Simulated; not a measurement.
A free Ds atom in the configuration [Rn] 5f14 6d8.75 7s1 7p0.25 (6d: 5 up, 3.75 down, 7s: 1 up, 0 down, 7p: 0.25 up, 0 down). Computed with the in-house radial solver: scalar-relativistic Kohn-Sham, LDA (Slater exchange, Perdew-Wang correlation), spin-polarised, spherical densities, finite nucleus.

```
Z 110
configuration [Rn] 5f14 6d8.75 7s1 7p0.25
relativity scalar-relativistic
functional lda,pw
spin polarised
nucleus finite rms 6.0522 fm
c 137.035999084
```

Launched within a batch that task.json describes:
```bash
python run_ks.py task.json out
```

Wanted: the radial probability densities P² of 6p up and 7p up.

6p up: outer maximum at 1.11 bohr, ⟨r⟩ = 1.23 bohr, 4 nodes, eigenvalue −54.2 eV; 7p up: outer maximum at 3.49 bohr, ⟨r⟩ = 4.56 bohr, 5 nodes, eigenvalue −1.58 eV.

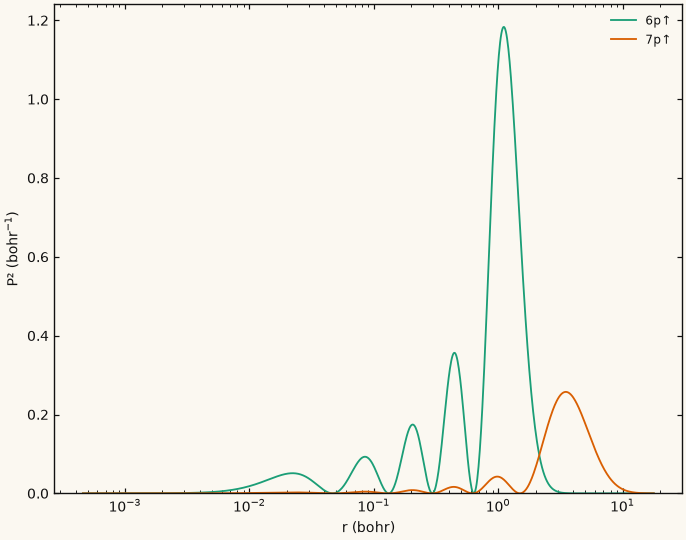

The run behind this took 0.49 s of wall time on one thread of Arm Neoverse N1. The host was shared with other jobs.
